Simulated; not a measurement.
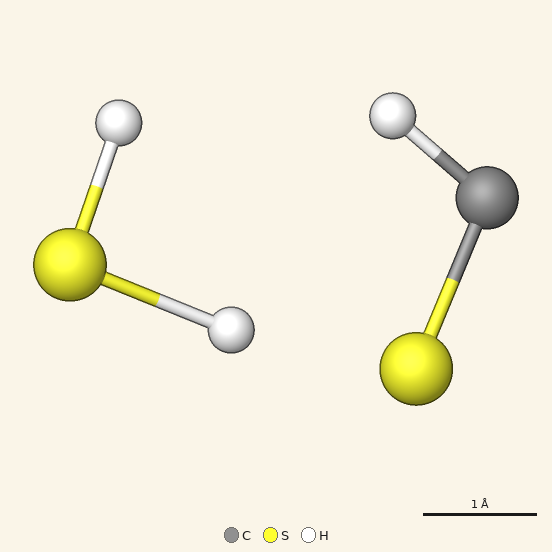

Starting geometry of the run.

The calculation was set up as follows.

```yaml
crystal:
  periodic: [false, false, false]
  atoms:
    - {symbol: C, position_ang: [-1.400821, -0.264086, -0.734322]}
    - {symbol: S, position_ang: [-0.600252, 1.194535, -0.974022]}
    - {symbol: S, position_ang: [1.466258, 1.085792, 1.668613]}
    - {symbol: H, position_ang: [0.536504, 1.266562, 0.370723]}
    - {symbol: H, position_ang: [-0.942207, -0.705998, 0.204736]}
    - {symbol: H, position_ang: [0.880803, -0.120104, 1.910712]}
basis:
  gaussian: {orbitals: def2-TZVPD}
total_charge: -1
hamiltonian: {xc: pbe0, dispersion: d4}
relax: {f_tol: 0.005, max_steps: 200}
```

It was started with:

```sh
dft run in.yaml --threads 2 --pin off --events-out ev --progress --plain --max-ram 4352MiB
```

Output (its end):

```
957 factors; their error is unknown
mean field -22747.57429433 eV, -835.9579364568 hartree, gradient 3.8e-5 eV, S^2 0.000000; 1 other end points of the search recorded, 0 dependent functions left out
the calculation of the forces begins
reference -22747.57433673 eV, -835.9579380152 hartree; 21, 21 occupied and 135, 135 virtual orbitals, 957 factors
Total energy: -22747.68328456 eV, -835.9619417740 hartree
Atom 0 at    -1.392255    -0.257435    -0.730891 Å, force    -0.001247    -0.001526     0.000372 eV/Å
Atom 1 at    -0.628082     1.187531    -0.993018 Å, force     0.000229     0.000918    -0.000124 eV/Å
Atom 2 at     1.450215     1.077266     1.643277 Å, force    -0.001969    -0.002669     0.000564 eV/Å
Atom 3 at     0.560431     1.248331     0.413334 Å, force     0.001594     0.002990    -0.001738 eV/Å
Atom 4 at    -0.935292    -0.691817     0.191004 Å, force     0.001149    -0.000018     0.000784 eV/Å
Atom 5 at     0.885267    -0.107175     1.922734 Å, force     0.000244     0.000306     0.000142 eV/Å
Dipole moment:     0.384798     0.207963     0.298547 e Å
```

Time and hardware: the PBE0-D4/def2-TZVPD run behind this (6 atoms in its input) took 26 s of wall time on 2 threads of Arm Neoverse V2. The host was shared, so the time is rough. The program was a development build.
